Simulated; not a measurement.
## Electronic structure of BrFHNOSi (triplet) in real space

The calculation's input:

```
crystal:
  periodic: [false, false, false]
  atoms:
    - {symbol: Br, position_ang: [1.139532, -2.653652, 1.270717]}
    - {symbol: F, position_ang: [-0.093620, -0.045104, 0.054463]}
    - {symbol: N, position_ang: [-1.791786, -2.068216, -0.012004]}
    - {symbol: O, position_ang: [-2.415717, -3.096548, 0.016156]}
    - {symbol: Si, position_ang: [-0.554347, -1.293798, 0.953463]}
    - {symbol: H, position_ang: [-1.077742, -0.800224, 2.242625]}
basis:
  gaussian: {orbitals: def2-TZVPD}
magnetization: {spin_polarized: true, initial_magnetization: 2}
hamiltonian: {xc: {name: PBE0}}
output: {forces: true, orbitals: {seedname: orbitals}}
```

Run with:

```sh
dft run input.yaml --threads 1 --pin off --max-ram 2610MiB --events-out events.jsonl --progress --plain --runs-dir runs
```

Geometry: PBE0-D3(BJ)/def2-SVP.

These are results of an electronic-structure code, isolated molecule in a Gaussian basis; Kohn-Sham density functional theory, functional PBE0, not measurements.

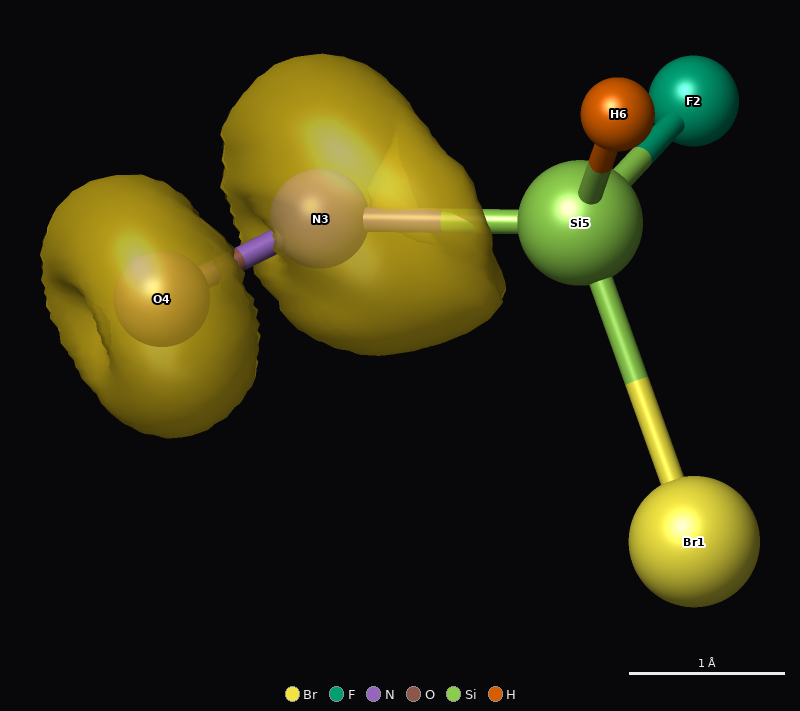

Figure 1. Isosurfaces of the spin density (α minus β) at +0.08 (yellow) and −0.08 e/Å³ (cyan), seen across its widest extent.

Describe the spin distribution.

Answer. The unpaired spin (2 electrons) lies mostly on N3 (about 0.9), O4 (about 0.9) and Si5 (about 0.2), in electrons by Hirshfeld's partition. Only one sign reaches the isovalue.

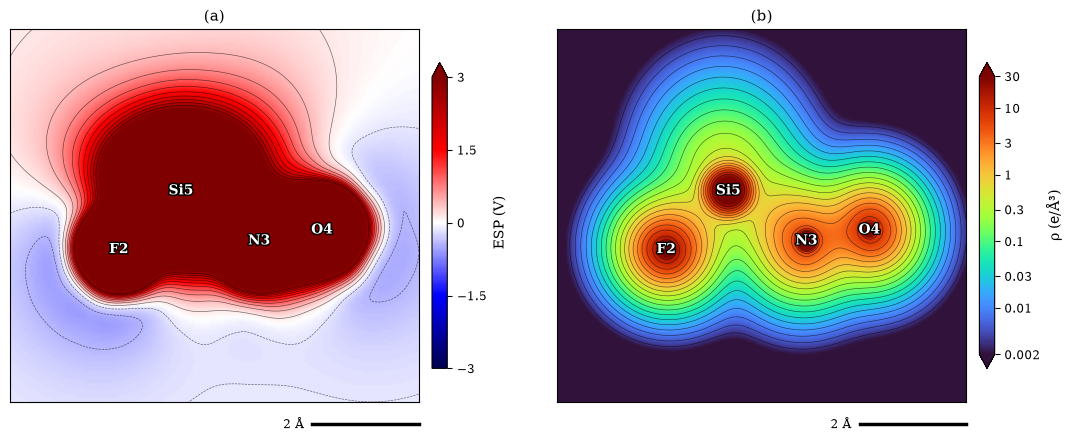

Figure 2. (a) molecular electrostatic potential; (b) total electron density on the plane of atoms F2, Si5 and N3.

Read the bonding off the picture.

Answer.
- The section cuts through F, N, O and Si sites.
- N–O (1.20 Å): the density is about 3.6 e/Å³ at the midpoint.
- Si–F (1.61 Å): the density is about 1.2 e/Å³ at the midpoint.
- Si–N (1.75 Å): the density is about 1 e/Å³ at the midpoint.
- In this plane, outside the dense part of the molecule, the potential is most negative (−0.6 V) near F2.

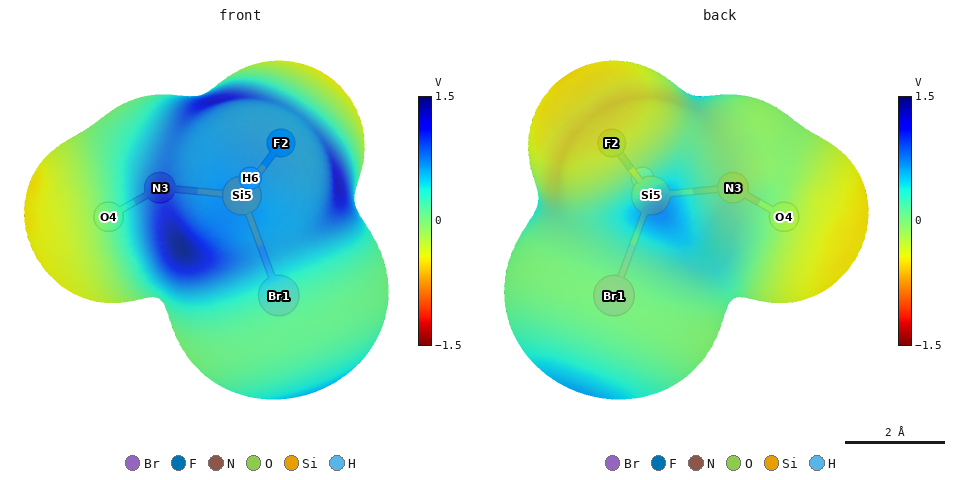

Figure 3. The molecular electrostatic potential painted on the density surface at 0.001 e/bohr³, seen from the front and from behind; the colour scale runs from red (negative) to blue (positive).

Describe the electrostatic potential map.

Answer. The most negative region (about −0.5 V) lies over F2, the most positive (about +1.3 V) over Si5. Br1 shows a σ-hole: about +0.6 V at the tip opposite its bond, against about 0.0 V on its flanks.

How polar is the molecule by this calculation?

Answer. Its dipole moment is 1.39 D.

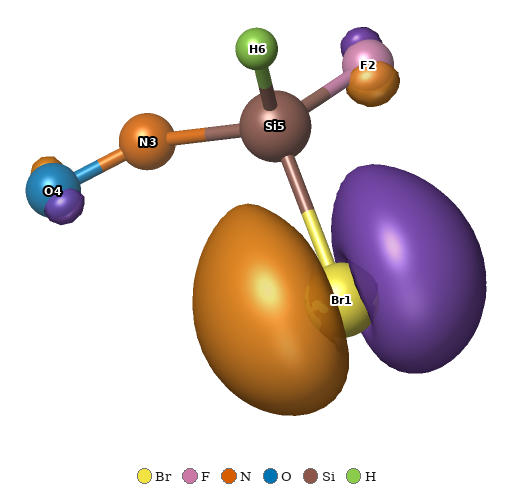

Figure 4. The HOMO−1 (β) at ±0.15 Å⁻³ᐟ² (orange and purple are the two phases), seen at a tilt.

Describe this orbital and give its energy.

Answer. By Hirshfeld shares it lies mainly on Br1 (about 90 %); largely a lone pair of Br1. Its energy is −9.42 eV.

Time and hardware: the run behind this (6 atoms in its input) took 17 s of wall time on one thread of AMD EPYC 9R45 (Zen 5). The host was shared with other jobs. The program was a development build.
